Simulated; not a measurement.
# From PBEsol to G0W0: SiSO (1T monolayer (Janus)), part 2 of 2

Aim: the quasiparticle gap of SiSO (1T monolayer (Janus)), starting from PBEsol.

PBEsol, then G0W0 on it, plane waves, PAW. Known limits of the many-body steps: not at the basis limit; coarse mesh for a sheet.

So far. Step 3 (The PBEsol band structure): The gap is direct, at Γ.

## 4. G0W0 on the 6×6×1 mesh

G0W0 replaces the xc potential by the self-energy, built once from these orbitals. Only a window of levels is corrected, while the sums run over the empty bands that the input names. This step takes PAW set soft_1 files.

This step: G0W0 on PBEsol, plane waves, PAW; PAW set soft_1.

The input, input.yaml:

```yaml
crystal:
  lattice:
    - [2.9816107688, 0.0, 0.0]
    - [-1.4908053844, 2.58215067, 0.0]
    - [0.0, 0.0, 27.7]
  atoms:
    - { symbol: Si, position: [0.0, 0.0, 0.509127614] }
    - { symbol: O, position: [0.3333333333, 0.6666666667, 0.540403649] }
    - { symbol: S, position: [0.6666666667, 0.3333333333, 0.459596351] }
  periodic: [true, true, false]
kpoints:
  mp_grid: { grid: [6, 6, 1] }
hamiltonian:
  xc: pbesol
  pseudopotentials: { kind: paw, paw: { folder: soft_1 }, xc_functional: pbe }
scf:
  occupations: { method: fixed }
  convergence: { dr2_threshold: 1.0e-10 }
gw:
  n_empty_bands: 413
  ecut_chi: 90.0
  qp_bands: [v2, c2]
  qp_kpoints: band_edges
  screening: { model: contour_deformation }
```

Launch:

```sh
$ dft run input.yaml --threads 4 --pin off --max-ram 17510MiB --backend cpu --events-out ev --progress --plain --runs-dir out
```

Numbers of over 12 decimals in the logs are rounded to 6 here.

The program printed:

```text
[...]
Crystal: 3 atoms, lattice volume = 213.261 Å³
Basis set: ecut = 420 eV, 4077 PW (Γ)
Bands: 12, of which v1, the nominal top of the filled ones, is band 8 counted from 1 (7 counted from 0)
Symmetry: 6 space group operations
[...]
k-points: 7 of 36 (time reversal used)
[...]
SCF iter   1: F=—  HF=-2069.638288 eV  |F-HF|=—  |Δ(HF+E_count)|=         —  Δρ=4.45e-2  dr2=4.37e0  ethr=3.10e-3  ⟨swp⟩=10.0  Hψ=777  notcnv=0  defer=15
[...]
SCF iter  11: F=-2068.401446 eV  HF=-2068.401446 eV  |F-HF|=3.00e-11  |Δ(HF+E_count)|=  9.91e-11  Δρ=1.24e-7  dr2=3.09e-11  ethr=1.00e-12  ⟨swp⟩=18.0  Hψ=831  notcnv=0
SCF 1 converged in 11 iterations: F = -2068.401446 eV  dr2 = 3.09e-11
[...]
G₀W₀ screening: q 1/7
[... further progress lines ...]
SCF converged after 11 iterations
Free energy (F): -2068.401446 eV
[...]
Internal energy: -2068.401446 eV  (E = F + TS)
E sigma→0 (E₀):  -2068.401446 eV
Fermi energy:    -5.375425 eV
[...]
--- Band table (eV; the first three rows and the last of 7) ---
  k-point 0: bands = [... 4 lower, -10.1598, -8.4498, -5.3754, -5.3754, -4.1968, -0.5506 (-0.5567°), -0.0290, 0.3867]
  k-point 1: bands = [... 4 lower, -10.4895, -8.1986, -7.7264, -5.9118, -3.0333, -0.5948 (-0.5948°), -0.0185, 0.6060]
  k-point 2: bands = [... 4 lower, -11.0642, -10.0179, -7.9567, -6.7226, -3.1697, -0.5598, 0.1919, 1.9917]
  k-point 6: bands = [... 4 lower, -12.1887, -11.5146, -8.4943, -7.7042, -1.9997, 0.0908, 1.5523, 2.3924]
  ° read free of the cell's end (the report's vacuum.weakly_bound_levels)
--- G₀W₀: contour deformation, 7 samples at zero and on the imaginary axis and 2 off it, 36 q-points, 413 empty bands' worth ---
  eigenvalues of the whole cell's RPA ε∞ on this k-mesh (on a slab, of 1 + 4πα/V) = 1.1287, 2.1716, 2.1716; static W/v taken at q = 0 is 0.631067
  gw.qp_kpoints: band_edges: 5 of 7 stored k-points solved, in 1 pass; an edge of the gap read off the rows below is read off those points alone
    valence top: of the k-points left out ik 4 came nearest to being solved in a further pass, in band 8 (counted from 1, as in the quasiparticle table): it holds the edge there only if its correction is more favourable than any solved in that band by at least 1.872 eV; those differ by 0.140 eV
    conduction bottom: of the k-points left out ik 5 came nearest to being solved in a further pass, in band 9 (counted from 1, as in the quasiparticle table): it holds the edge there only if its correction is more favourable than any solved in that band by at least 1.623 eV; those differ by 0.284 eV
  `?` marks the rows in doubt; gw_qp.tsv's column doubts and the gw_qp event give each row's grounds
    ik  band        ε_KS         Σx   Σc(E_QP)       V_xc       Z   E_QP_lin       E_QP  E_QP is
     0     7     -5.3754   -19.0133     1.4860   -16.6807  0.7773    -6.2362    -6.2220  root
     0     8     -5.3754   -19.0133     1.4860   -16.6807  0.7773    -6.2362    -6.2220  root
     0     9     -4.1968    -9.4817    -3.5934   -14.1168  0.8011    -3.1285    -3.1551  root
     0    10     -0.5506    -1.2280    -1.4005    -2.7791  0.9046    -0.3998    -0.4001  root
     1     7     -7.7264   -19.8753     2.4579   -16.5192  0.7561    -8.6500    -8.6245  root
     1     8     -5.9118   -19.2023     1.6891   -16.6641  0.7738    -6.7769    -6.7609  root
     1     9     -3.0333   -10.3428    -3.7248   -15.3131  0.7900    -1.7935    -1.7879  root
     1    10     -0.5948    -7.7759    -3.9980   -12.8308  0.7910     0.5033     0.4622  root
     2     7     -7.9567   -21.7951     3.3592   -17.4419  0.7525    -8.9828    -8.9506  root
     2     8     -6.7226   -19.5176     2.0291   -16.6106  0.7675    -7.6193    -7.6006  root
     2     9     -3.1697    -9.7180    -3.8096   -14.6646  0.7882    -1.9675    -2.0327  root ?
     2    10     -0.5598    -8.5829    -4.1668   -13.9854  0.7849     0.6503     0.6760  root
     3     7     -8.0745   -20.0298     2.8072   -16.2063  0.7557    -9.1268    -9.0907  root
     3     8     -7.0534   -19.6377     2.1665   -16.5789  0.7643    -7.9652    -7.9457  root
     3     9     -4.0266    -9.7210    -3.4969   -14.3279  0.7918    -2.8817    -2.9166  root
     3    10     -0.3625    -8.4951    -4.0544   -13.7863  0.7919     0.8510     0.8743  root ?
     6     7     -8.4943   -23.2424     4.0880   -18.1862  0.7416    -9.4939    -9.4624  root
     6     8     -7.7042   -19.8732     2.4802   -16.4062  0.7596    -8.7201    -8.6910  root
     6     9     -1.9997   -10.5694    -3.9307   -15.8254  0.7740    -0.6621    -0.6744  root
     6    10      0.0908    -8.2280    -4.2164   -13.5716  0.7780     1.2903     1.2181  root
```

It took 2.1 min on 4 threads of Arm Neoverse V1, shared host; peak memory 3 GiB.

This step gave:

```
bands summed                                 : 421
plane waves in the screening matrix          : 391
q-points in the mesh                         : 36
G0W0 gap on the mesh                         : 3.067 eV
k of the valence top                         : 0, 0, 0
k of the conduction bottom                   : 0, 0, 0
starting gap on the mesh                     : 1.179 eV
Z at the valence top                         : 0.7773
Z at the conduction bottom                   : 0.8011
least direct G0W0 gap on the computed points : 3.067 eV
```

The gap on the mesh goes from 1.18 eV to 3.07 eV, a correction of +1.89 eV. Between the two edge states, bare exchange in place of the xc potential would open the gap by 6.97 eV, and correlation takes back 5.08 eV.

Limits: finite bands, cutoff and mesh; coarse mesh for a sheet. v1 is the top filled band, c1 the lowest empty one. The levels before and after the correction (eV, zero at the valence-band top of each column):

```tsv
	conduction bottom	valence top
Kohn-Sham	1.18	0.00
G0W0	3.07	0.00
```

```tsv
	level	occupation	energy (eV)
Kohn-Sham	Γ v2-v1	2	0.000
Kohn-Sham	Γ c1	0	1.179
Kohn-Sham	Γ c2	0	4.825
G0W0	Γ v2-v1	2	0.000
G0W0	Γ c1	0	3.067
G0W0	Γ c2	0	5.822
```

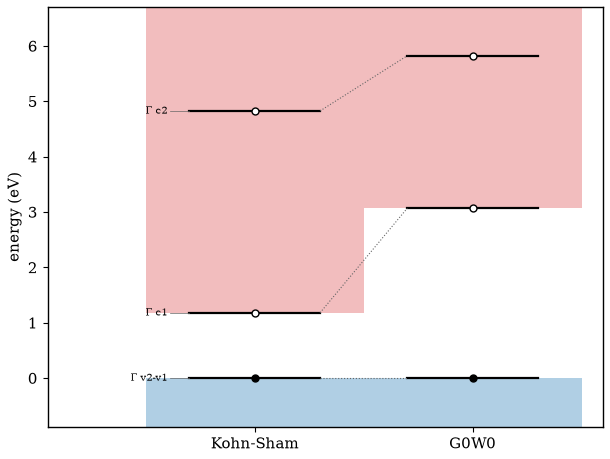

Levels before and after the correction. Shaded: valence and conduction bands. Filled marks are occupied levels, open marks empty ones.

How the two edges are built up, in eV (the quasiparticle level is the starting level plus Σx plus Σc less Vxc):

```tsv
run	edge	start	Σx	Σc	Vxc	Z	QP
G0W0	valence top	-5.38	-19.01	1.49	-16.68	0.78	-6.22
G0W0	conduction bottom	-4.20	-9.48	-3.59	-14.12	0.80	-3.16
```

## 5. Spin-orbit coupling

The many-body steps leave out spin-orbit coupling, so its effect is taken from a two-component run, with twice the bands.

This step: DFT, PBEsol with spin-orbit coupling, plane waves, PAW; PAW set soft_1.

The input, input.yaml:

```yaml
crystal:
  lattice:
    - [2.9816107688, 0.0, 0.0]
    - [-1.4908053844, 2.58215067, 0.0]
    - [0.0, 0.0, 27.7]
  atoms:
    - { symbol: Si, position: [0.0, 0.0, 0.509127614] }
    - { symbol: O, position: [0.3333333333, 0.6666666667, 0.540403649] }
    - { symbol: S, position: [0.6666666667, 0.3333333333, 0.459596351] }
  periodic: [true, true, false]
kpoints:
  mp_grid: { grid: [9, 9, 1] }
  band_path:
    path:
      - [0, 0, 0]
      - [0.5, 0, 0]
      - [0.3333333333333, 0.3333333333333, 0]
      - [0, 0, 0]
    npoints: 10
hamiltonian:
  xc: pbesol
  pseudopotentials: { kind: paw_fr, paw: { folder: soft_1 }, xc_functional: pbe }
scf:
  occupations: { method: fermi_dirac, width: 0.02 }
  n_extra_bands: 10
magnetization:
  noncollinear: true
  spin_orbit: true
output:
  eigenvalues: true
  forces: true
  stress: true
```

The program printed:

```text
[...]
non-collinear run that drives no moment, with spin-orbit: no starting moment large enough to seed its density (crystal.atoms[].spin), no starting occupations that ask for one, no magnetisation constraint and no magnetic field, so the semilocal B_xc is pinned to zero
Crystal: 3 atoms, lattice volume = 213.261 Å³
Basis set: ecut = 420 eV, 4077 PW (Γ), exchange–correlation on 40×40×384 points (8 copies of the dense FFT grid, shifted against one another)
Bands: 26, of which v1, the nominal top of the filled ones, is band 16 counted from 1 (15 counted from 0)
Symmetry: 6 space group operations + 6 with time reversal
[...]
k-points: 12 of 81 (time reversal used)
Projection manifold: j_resolved (fully-relativistic pseudo-atomic orbitals)
[...]
SCF iter   1: F=—  HF=-2069.662323 eV  |F-HF|=—  |Δ(HF+E_count)|=         —  Δρ=4.43e-2  dr2=4.34e0  dr2_m=0.00e0 (ungated)  ethr=3.10e-3  |M|=0.00e0 ∫|m|=0.00e0 μB  |m|>n=0.0e0 m-floor=0.0e0 τ_xc=0.0e0  β_m=0.30  ⟨swp⟩=18.4  Hψ=3916  notcnv=0
[...]
SCF iter   9: F=-2068.426560 eV  HF=-2068.426560 eV  |F-HF|=1.17e-8  |Δ(HF+E_count)|=   3.15e-7  Δρ=6.20e-6  dr2=5.36e-8  dr2_m=0.00e0 (ungated)  ethr=6.25e-10  |M|=0.00e0 ∫|m|=0.00e0 μB  |m|>n=0.0e0 m-floor=0.0e0 τ_xc=0.0e0  ⟨swp⟩=25.7  Hψ=3244  notcnv=0
SCF 1 converged in 9 iterations: F = -2068.426560 eV  dr2 = 5.36e-8
[...]
SCF converged after 9 iterations
Magnetization: |M| = 0.0000 μB,  M = (+0.0000, +0.0000, +0.0000) μB
Absolute magnetization: 0.0000 μB (∫|m|)
  site 0: m = (+0.0000, +0.0000, +0.0000) μB, |m| = 0.0000 μB  (R = 0.79 Å)
  site 1: m = (+0.0000, +0.0000, +0.0000) μB, |m| = 0.0000 μB  (R = 0.79 Å)
  site 2: m = (+0.0000, +0.0000, +0.0000) μB, |m| = 0.0000 μB  (R = 0.91 Å)
Free energy (F): -2068.426560 eV
[...]
Internal energy: -2068.426560 eV  (E = F + TS)
E sigma→0 (E₀):  -2068.426560 eV
Fermi energy:    -4.774935 eV
[...]
--- Forces (eV/Å), atoms counted from 1 ---
  atom   1  Si     0.00000000    -0.00000000    -0.00005031
  atom   2  O      0.00000000     0.00000000     0.00002741
  atom   3  S      0.00000000    -0.00000000    -0.00005186
  max |Σ_I F_I| component: 7.48e-5 eV/Å
--- 2D stress c σ (N/m, compression-positive) ---
        0.004769      -0.000000       0.000000
        0.000000       0.004769       0.000000
        0.000000       0.000000       0.000000
  P = ½ c Tr σ = 0.0048 N/m
--- Band table (eV; the first three rows and the last of 12) ---
  k-point 0: bands = [... 12 lower, -5.4215, -5.4215, -5.3511, -5.3511, -4.1993, -4.1993, -0.5495 (-0.5550°), -0.5495 (-0.5550°), ... 6 higher]
  k-point 1: bands = [... 12 lower, -6.6825, -6.6783, -5.6525, -5.6522, -3.5966, -3.5913, -0.3523 (-0.3555°), -0.3495 (-0.3528°), ... 6 higher]
  k-point 2: bands = [... 12 lower, -8.0072, -8.0024, -6.2148, -6.2146, -2.6285, -2.6207, -0.9933 (-0.9933°), -0.9795 (-0.9795°), ... 6 higher]
  k-point 11: bands = [... 12 lower, -8.5083, -8.4884, -7.7137, -7.7102, -2.0085, -2.0007, 0.0797, 0.0916, ... 6 higher]
  ° read free of the cell's end (the report's vacuum.weakly_bound_levels)
```

Run time: 15 s. Hardware: 4 threads; peak memory 0.79 GiB.

Numbers from this step:

* filled bands: 16
* gap: 1.152 eV
* valence top at: Γ
* conduction bottom at: Γ
* least direct gap: 1.152 eV
* cell height: 27.70 Å
* thickness between outer atoms: 2.238 Å
* ionisation potential (top face): 5.554 eV
* electron affinity (top face): 4.402 eV

The gap stands −0.03 eV against PBEsol.

With spin-orbit coupling the PBEsol gap goes from 1.186 eV to 1.152 eV, a change of −0.035 eV, read at the same corners and edge points and on the mesh. Added to the G0W0 gap, 3.067 eV, it gives 3.032 eV.

## 6. Results

```
PBEsol gap                 : 1.19 eV, direct
G0W0 gap on the mesh       : 3.07 eV, from k = Γ to k = Γ
with the spin-orbit change : 3.03 eV
GW settings                : 6×6×1 mesh, 413 empty bands, screening to 90 eV, PAW set soft_1 files
known limits               : not at the basis limit; coarse mesh for a sheet
```

What this shows: The correction moves the gap on the mesh from 1.18 eV to 3.07 eV (+1.89 eV): the valence edge shifts by −0.85 eV and the conduction edge by +1.04 eV on the run's own scale; in a sheet such absolute shifts are far from their band limit. Z is 0.78 and 0.80 at the edges, as usual for well-defined quasiparticles. The GW step took 2.1 min, about 33 times the 3.8 s of the PBEsol step. The run is at finite bands, cutoff and mesh; with a second rung (421 bands and 90 eV gave 3.07 eV, 767 bands and 135 eV 3.23 eV), a line in one over the bands estimates the limit at 3.42 eV on this mesh. The mesh in the plane is coarse for a sheet; gap and any exciton binding can still move on denser ones.

[Paths, hosts, dates, memory and timing lines, banners, echoed tables and standing remarks are left out of the program output.]

[Logs are printed without paths, hosts, clocks, repeated set-up lines and the standing remarks that a program may print on its own settings, such as how far it seeks lower states.]

[Runs of the session that timed out or met a known fault of the program may be left out.]

[Cells called generated may have been cut or substituted from an entry of the Crystallography Open Database or the Materials Project.]

[Hosts, paths, dates, database ids (printed as entryN), source tags and the programs' standing remarks are cut or masked in the printed files.]
